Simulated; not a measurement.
## BCl$_{2}$ (charge +1): geometry relaxation

System: BCl$_{2}$, charge +1.
Method: CCSD(T)/pcseg-1, UHF.

The geometry was optimised with CCSD(T)/pcseg-1.

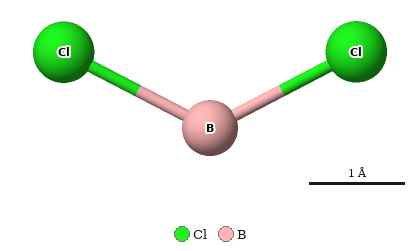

**Figure 1.** The starting structure (ball-and-stick view, seen on its broad side). Bond lengths as drawn: B–Cl 1.74 Å.

## Key numbers

```json
{"quantity": "outcome", "value": "converged"}
{"quantity": "total energy", "value": "−943.716649 hartree"}
{"quantity": "SCF energy", "value": "−943.353709 hartree"}
{"quantity": "MP2 energy", "value": "−943.680285 hartree"}
{"quantity": "CCSD energy", "value": "−943.704299 hartree"}
{"quantity": "correlation energy", "value": "−0.362941 hartree"}
{"quantity": "(T) correction", "value": "−0.012350 hartree"}
{"quantity": "basis functions", "value": "50"}
{"quantity": "largest force", "value": "0.001 eV/Å"}
{"quantity": "T1 diagnostic", "value": "0.017"}
{"quantity": "SCF solution under orbital rotations", "value": "stable"}
{"quantity": "hardware", "value": "1 thread of Arm Neoverse N1, 24 GiB of memory available, shared host"}
{"quantity": "wall time", "value": "49 s"}
{"quantity": "peak memory", "value": "0.19 GiB"}
```

## Input file
```yaml
crystal:
  periodic: [false, false, false]
  atoms:
    - symbol: Cl
      position_ang: [0.370904, -1.546792, -0.003381]
    - symbol: B
      position_ang: [-0.418792, -0.028478, -0.300415]
    - symbol: Cl
      position_ang: [0.057969, 1.494985, 0.384355]
basis:
  gaussian: {orbitals: pcseg-1.json}
total_charge: 1
magnetization: {spin_polarized: true, initial_magnetization: 0}
correlation: {method: ccsd_t}
scf: {omitted_lower_state_checks: [cluster_reference]}
relax: {}
```

Launch command:
```bash
dft run molecule.yaml --threads 1 --pin off --max-ram 2610MiB --events-out events.jsonl --progress --plain --runs-dir runs
```

## Log
```
The last accepted step is kept in runs//last_step.txt (removed where the run ends without a failure and the disk answers)
Functional definition: HF
  name "HF"
  exchange = exact_x
  correlation = 0
these checks for a lower state are left out or cut short: cluster_reference
542 factors; integrals over basis functions are off by at most 1.5e-4 eV
mean field evaluation 1: about -25666.1062 eV, gradient 1.8e1 eV
mean field evaluation 2: about -25666.1088 eV, gradient 1.8e1 eV
mean field evaluation 4: about -25668.2261 eV, gradient 1.3e0 eV
mean field evaluation 8: about -25668.2471 eV, gradient 7.6e-3 eV
mean field -25668.24712575 eV, -943.2906833086 hartree, gradient 8.1e-7 eV, S^2 0.000000; 0 other end points of the search recorded, 0 dependent functions left out
11 core orbitals not correlated: weight in the atoms' cores, before any rotation towards them, 1.000 or more for the frozen orbitals, at most 0.000 for the correlated occupied ones
reference -25668.24712575 eV, -943.2906833086 hartree; 8, 8 occupied and 31, 31 virtual orbitals, 542 factors
second order -9.01355904 eV of doubles, -0.00000000 eV of singles
cycle   1  -9.35081364 eV  change   -3.4e-1 eV  update   1.1e-1
cycle   2  -9.61750706 eV  change   -2.7e-1 eV  update   3.6e-2
cycle   3  -9.71011265 eV  change   -9.3e-2 eV  update   2.4e-2
cycle   4  -9.70465289 eV  change    5.5e-3 eV  update   6.5e-3
cycle   5  -9.70117450 eV  change    3.5e-3 eV  update   2.6e-3
cycle   6  -9.70130662 eV  change   -1.3e-4 eV  update   9.3e-4
cycle   7  -9.70143083 eV  change   -1.2e-4 eV  update   3.9e-4
cycle   8  -9.70152440 eV  change   -9.4e-5 eV  update   1.1e-4
cycle   9  -9.70153181 eV  change   -7.4e-6 eV  update   3.8e-5
cycle  10  -9.70152259 eV  change    9.2e-6 eV  update   1.2e-5
cycle  11  -9.70152829 eV  change   -5.7e-6 eV  update   4.2e-6
cycle  12  -9.70152698 eV  change    1.3e-6 eV  update   1.6e-6
cycle  13  -9.70152784 eV  change   -8.6e-7 eV  update   5.4e-7
perturbative correction -0.38992976 eV, -0.0143296542 hartree
the calculation of the forces begins
relax step   1: F+E_penalty+E_count = -25678.33858335 eV  Δ(F+E_penalty+E_count) = +0.000e0 eV  max|allowed force component| = 3.920e0 eV/Å  Δτ_max = 0.0000 Å  (41 SCF iters, accepted)
these checks for a lower state are left out or cut short: starts, cluster_reference, orbital_swaps, neighbouring_geometries, increment
542 factors; integrals over basis functions are off by at most 2.3e-4 eV
mean field evaluation 16: about -25668.4681 eV, gradient 8.6e0 eV
mean field -25669.14038138 eV, -943.3235098475 hartree, gradient 1.6e-6 eV, S^2 0.000000; 0 other end points of the search recorded, 0 dependent functions left out
11 core orbitals not correlated: weight in the atoms' cores, before any rotation towards them, 1.000 or more for the frozen orbitals, at most 0.000 for the correlated occupied ones
reference -25669.14038138 eV, -943.3235098475 hartree; 8, 8 occupied and 31, 31 virtual orbitals, 542 factors
second order -8.94693570 eV of doubles, -0.00000000 eV of singles
cycle   1  -9.30432649 eV  change   -3.6e-1 eV  update   1.0e-1
cycle   2  -9.55470079 eV  change   -2.5e-1 eV  update   3.1e-2
cycle   3  -9.63610060 eV  change   -8.1e-2 eV  update   2.1e-2
cycle   4  -9.63048360 eV  change    5.6e-3 eV  update   4.9e-3
cycle   5  -9.62803723 eV  change    2.4e-3 eV  update   1.6e-3
cycle   6  -9.62800015 eV  change    3.7e-5 eV  update   5.0e-4
cycle   7  -9.62803577 eV  change   -3.6e-5 eV  update   2.0e-4
cycle   8  -9.62808774 eV  change   -5.2e-5 eV  update   5.9e-5
cycle   9  -9.62808862 eV  change   -8.9e-7 eV  update   2.0e-5
cycle  10  -9.62808516 eV  change    3.5e-6 eV  update   6.4e-6
cycle  11  -9.62808805 eV  change   -2.9e-6 eV  update   2.3e-6
cycle  12  -9.62808701 eV  change    1.0e-6 eV  update   6.5e-7
perturbative correction -0.36883252 eV, -0.0135543451 hartree
the calculation of the forces begins
relax step   2: F+E_penalty+E_count = -25679.13730092 eV  Δ(F+E_penalty+E_count) = -7.987e-1 eV  max|allowed force component| = 2.469e0 eV/Å  Δτ_max = 0.1953 Å  (35 SCF iters, accepted)
these checks for a lower state are left out or cut short: starts, cluster_reference, orbital_swaps, neighbouring_geometries, increment
542 factors; integrals over basis functions are off by at most 3.8e-4 eV
mean field evaluation 32: about -25669.7997 eV, gradient 1.9e-5 eV
mean field -25669.79971165 eV, -943.3477397878 hartree, gradient 1.4e-6 eV, S^2 0.000000; 0 other end points of the search recorded, 0 dependent functions left out
11 core orbitals not correlated: weight in the atoms' cores, before any rotation towards them, 1.000 or more for the frozen orbitals, at most 0.000 for the correlated occupied ones
reference -25669.79971165 eV, -943.3477397878 hartree; 8, 8 occupied and 31, 31 virtual orbitals, 542 factors
second order -8.90214200 eV of doubles, -0.00000000 eV of singles
cycle   1  -9.27416641 eV  change   -3.7e-1 eV  update   9.2e-2
cycle   2  -9.50402538 eV  change   -2.3e-1 eV  update   2.6e-2
cycle   3  -9.57210836 eV  change   -6.8e-2 eV  update   1.7e-2
cycle   4  -9.56710539 eV  change    5.0e-3 eV  update   3.6e-3
cycle   5  -9.56540786 eV  change    1.7e-3 eV  update   9.9e-4
cycle   6  -9.56534053 eV  change    6.7e-5 eV  update   2.3e-4
cycle   7  -9.56534563 eV  change   -5.1e-6 eV  update   7.4e-5
cycle   8  -9.56536613 eV  change   -2.0e-5 eV  update   2.1e-5
cycle   9  -9.56536581 eV  change    3.2e-7 eV  update   6.3e-6
cycle  10  -9.56536521 eV  change    6.0e-7 eV  update   2.0e-6
perturbative correction -0.34675372 eV, -0.0127429642 hartree
the calculation of the forces begins
relax step   3: F+E_penalty+E_count = -25679.71183057 eV  Δ(F+E_penalty+E_count) = -5.745e-1 eV  max|allowed force component| = 1.291e0 eV/Å  Δτ_max = 0.2000 Å  (33 SCF iters, accepted)
these checks for a lower state are left out or cut short: starts, cluster_reference, orbital_swaps, neighbouring_geometries, increment
542 factors; integrals over basis functions are off by at most 4.9e-4 eV
mean field -25669.96167308 eV, -943.3536917606 hartree, gradient 1.4e-6 eV, S^2 0.000000; 0 other end points of the search recorded, 0 dependent functions left out
11 core orbitals not correlated: weight in the atoms' cores, before any rotation towards them, 1.000 or more for the frozen orbitals, at most 0.000 for the correlated occupied ones
reference -25669.96167308 eV, -943.3536917606 hartree; 8, 8 occupied and 31, 31 virtual orbitals, 542 factors
second order -8.88672628 eV of doubles, -0.00000000 eV of singles
cycle   1  -9.26528019 eV  change   -3.8e-1 eV  update   8.7e-2
cycle   2  -9.48464348 eV  change   -2.2e-1 eV  update   2.4e-2
cycle   3  -9.54634386 eV  change   -6.2e-2 eV  update   1.5e-2
cycle   4  -9.54181966 eV  change    4.5e-3 eV  update   3.1e-3
cycle   5  -9.54037615 eV  change    1.4e-3 eV  update   8.2e-4
cycle   6  -9.54030780 eV  change    6.8e-5 eV  update   1.7e-4
cycle   7  -9.54031209 eV  change   -4.3e-6 eV  update   4.8e-5
cycle   8  -9.54032563 eV  change   -1.4e-5 eV  update   1.3e-5
cycle   9  -9.54032474 eV  change    8.8e-7 eV  update   3.0e-6
perturbative correction -0.33620962 eV, -0.0123554756 hartree
the calculation of the forces begins
relax step   4: F+E_penalty+E_count = -25679.83820744 eV  Δ(F+E_penalty+E_count) = -1.264e-1 eV  max|allowed force component| = 2.390e-2 eV/Å  Δτ_max = 0.1360 Å  (33 SCF iters, accepted)
these checks for a lower state are left out or cut short: starts, cluster_reference, orbital_swaps, neighbouring_geometries, increment
542 factors; integrals over basis functions are off by at most 4.9e-4 eV
mean field -25669.96213680 eV, -943.3537088022 hartree, gradient 1.4e-6 eV, S^2 0.000000; 0 other end points of the search recorded, 0 dependent functions left out
11 core orbitals not correlated: weight in the atoms' cores, before any rotation towards them, 1.000 or more for the frozen orbitals, at most 0.000 for the correlated occupied ones
reference -25669.96213680 eV, -943.3537088022 hartree; 8, 8 occupied and 31, 31 virtual orbitals, 542 factors
second order -8.88658476 eV of doubles, -0.00000000 eV of singles
cycle   1  -9.26521385 eV  change   -3.8e-1 eV  update   8.7e-2
cycle   2  -9.48443710 eV  change   -2.2e-1 eV  update   2.4e-2
cycle   3  -9.54605474 eV  change   -6.2e-2 eV  update   1.5e-2
cycle   4  -9.54153741 eV  change    4.5e-3 eV  update   3.1e-3
cycle   5  -9.54009595 eV  change    1.4e-3 eV  update   8.2e-4
cycle   6  -9.54002804 eV  change    6.8e-5 eV  update   1.7e-4
cycle   7  -9.54003245 eV  change   -4.4e-6 eV  update   4.8e-5
cycle   8  -9.54004573 eV  change   -1.3e-5 eV  update   1.2e-5
cycle   9  -9.54004488 eV  change    8.5e-7 eV  update   3.0e-6
perturbative correction -0.33607288 eV, -0.0123504506 hartree
the calculation of the forces begins
relax step   5: F+E_penalty+E_count = -25679.83825457 eV  Δ(F+E_penalty+E_count) = -4.713e-5 eV  max|allowed force component| = 7.469e-4 eV/Å  Δτ_max = 0.0028 Å  (30 SCF iters, accepted)
these checks for a lower state are left out or cut short: cluster_reference
542 factors; integrals over basis functions are off by at most 4.9e-4 eV
mean field evaluation 64: about -25669.9495 eV, gradient 1.2e0 eV
mean field -25669.96213680 eV, -943.3537088022 hartree, gradient 1.4e-6 eV, S^2 0.000000; 1 other end points of the search recorded, 0 dependent functions left out
11 core orbitals not correlated: weight in the atoms' cores, before any rotation towards them, 1.000 or more for the frozen orbitals, at most 0.000 for the correlated occupied ones
reference -25669.96213680 eV, -943.3537088022 hartree; 8, 8 occupied and 31, 31 virtual orbitals, 542 factors
second order -8.88658476 eV of doubles, -0.00000000 eV of singles
cycle   1  -9.26521385 eV  change   -3.8e-1 eV  update   8.7e-2
cycle   2  -9.48443710 eV  change   -2.2e-1 eV  update   2.4e-2
cycle   3  -9.54605474 eV  change   -6.2e-2 eV  update   1.5e-2
cycle   4  -9.54153741 eV  change    4.5e-3 eV  update   3.1e-3
cycle   5  -9.54009596 eV  change    1.4e-3 eV  update   8.2e-4
cycle   6  -9.54002804 eV  change    6.8e-5 eV  update   1.7e-4
cycle   7  -9.54003245 eV  change   -4.4e-6 eV  update   4.8e-5
cycle   8  -9.54004573 eV  change   -1.3e-5 eV  update   1.2e-5
cycle   9  -9.54004489 eV  change    8.4e-7 eV  update   3.0e-6
```

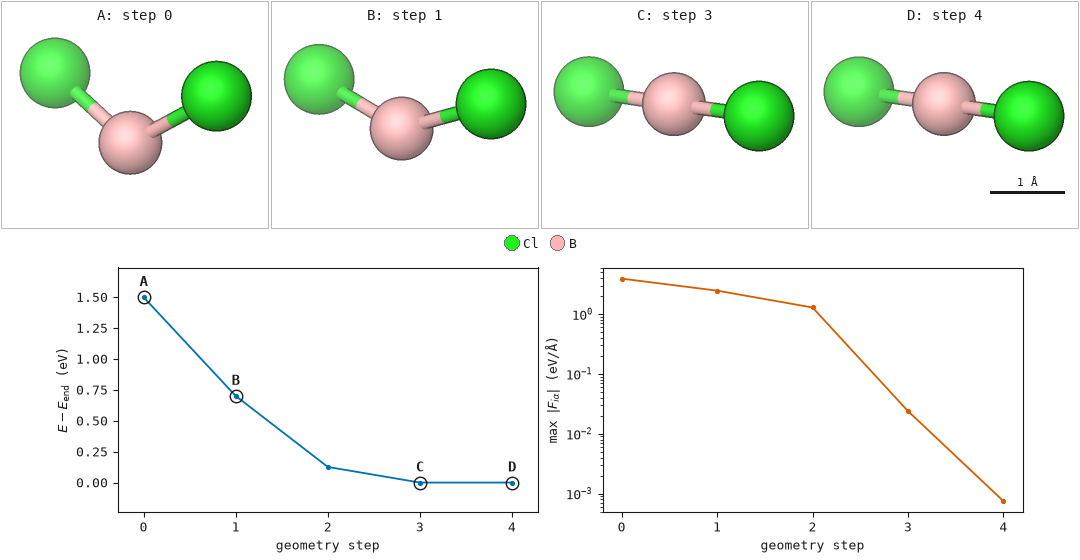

**Figure 2.** Frames of the relaxation (ball-and-stick view, seen at a tilt) above the curves, on which the letters mark them (the first geometry is step 0 here and step 1 in the log).

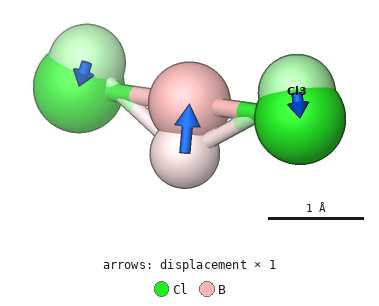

**Figure 3.** Start (faint) and end (solid) with the displacements as blue arrows, at true length (ball-and-stick view, seen at a tilt). The two geometries are laid on each other by the best rigid fit. The largest move after the best rigid fit is that of B2, 0.53 Å. By element the largest moves are B 0.53 Å, Cl 0.28 Å. Distances before and after: B2–Cl3 1.737 → 1.622 Å. Among the angles that change: Cl1–B2–Cl3 125.1° → 180.0°. Over 4 geometry steps the energy falls by 1.500 eV. The largest force component goes from 3.9 to 0.00075 eV/Å. (Atoms are counted from 1 in the order of the input.)

```
perturbative correction -0.33607288 eV, -0.0123504506 hartree
the calculation of the forces begins
Total energy: -25679.83825457 eV, -943.7166494360 hartree
Atom 0 at     0.168100    -1.627762    -0.177203 Å, force    -0.000188     0.000747     0.000009 eV/Å
Atom 1 at     0.003319    -0.026761     0.026821 Å, force     0.000231    -0.000094     0.000160 eV/Å
Atom 2 at    -0.161339     1.574238     0.230941 Å, force    -0.000044    -0.000652    -0.000169 eV/Å
Dipole moment:    -0.000026     0.000003    -0.000020 e Å
Checks for a lower state left out: cluster_reference
```

## Trajectory as extended XYZ (Å, eV, eV/Å), 5 frames, from step=1 to step=5
```
3
Properties=species:S:1:pos:R:3:forces:R:3 step=1 energy=-25678.33858
Cl    0.3709   -1.5468   -0.0034   -2.1123   1.4728  -1.3307
B    -0.4188   -0.0285   -0.3004    3.9199   0.0160   3.0389
Cl    0.0580    1.4950    0.3844   -1.8076  -1.4888  -1.7082
3
Properties=species:S:1:pos:R:3:forces:R:3 step=2 energy=-25679.13730
Cl    0.3038   -1.6447   -0.0757   -1.4736   2.3195  -0.6607
B    -0.2644   -0.0278   -0.1807    2.4689   0.0101   1.9140
Cl   -0.0293    1.5923    0.3370   -0.9953  -2.3296  -1.2533
3
Properties=species:S:1:pos:R:3:forces:R:3 step=3 energy=-25679.71183
Cl    0.2254   -1.6519   -0.1378   -0.5367   1.2906  -0.1483
B    -0.1064   -0.0271   -0.0582    0.8075  -0.0034   0.6246
Cl   -0.1090    1.5987    0.2765   -0.2708  -1.2872  -0.4764
3
Properties=species:S:1:pos:R:3:forces:R:3 step=4 energy=-25679.83821
Cl    0.1693   -1.6283   -0.1764   -0.0086   0.0237  -0.0018
B     0.0011   -0.0268    0.0251    0.0123   0.0002   0.0096
Cl   -0.1603    1.5748    0.2319   -0.0037  -0.0239  -0.0078
3
Properties=species:S:1:pos:R:3:forces:R:3 step=5 energy=-25679.83825
Cl    0.1681   -1.6278   -0.1772   -0.0002   0.0007   0.0000
B     0.0033   -0.0268    0.0268    0.0002  -0.0001   0.0002
Cl   -0.1613    1.5742    0.2309    0.0000  -0.0007  -0.0002
```
